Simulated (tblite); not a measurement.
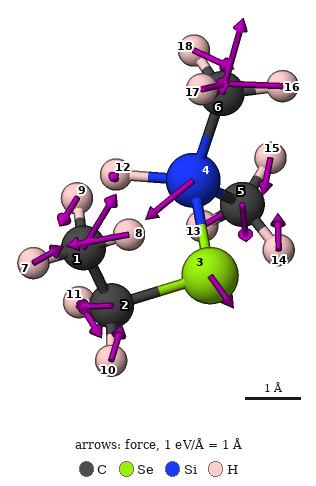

Starting geometry of C$_{4}$H$_{12}$SeSi with the computed forces as purple arrows. The picture is a ball-and-stick view, seen from a free direction.

Theory: GFN2-xTB geometry optimisation, gas phase (tblite). 

What follows when this structure is relaxed?

Answer. It isn't relaxed: the largest force vector, on C6, is 1.56 eV/Å. The final displacements have little in common with the starting forces (cosine between the two patterns 0.24). The atom that moves furthest after the best rigid fit is H14 (0.87 Å). By element the largest moves are H 0.87 Å, Se 0.35 Å, C 0.20 Å, Si 0.19 Å. Among the contacts that change: Si4–C6 1.846 → 1.904 Å, C1–H8 1.128 → 1.088 Å, Si4–C5 1.865 → 1.899 Å, C1–H9 1.116 → 1.088 Å. Among the angles between lasting bonds that change: C1–C2–Se3 105.7° → 113.1°, Se3–C2–H10 111.5° → 104.7°, C1–C2–H11 106.4° → 111.7°. Among other motions, groups turn about Si4–C5 by about 40°, Si4–C6 by about 20°. After 111 geometry steps the energy has fallen by 50.3 kJ/mol.

The GFN2-xTB geometry optimisation behind this (18 atoms in its input) took 0.62 s (wall time) on one thread of Arm Neoverse V2, with a peak memory of 0.24 GiB. The host was shared with other jobs, which can slow a run.
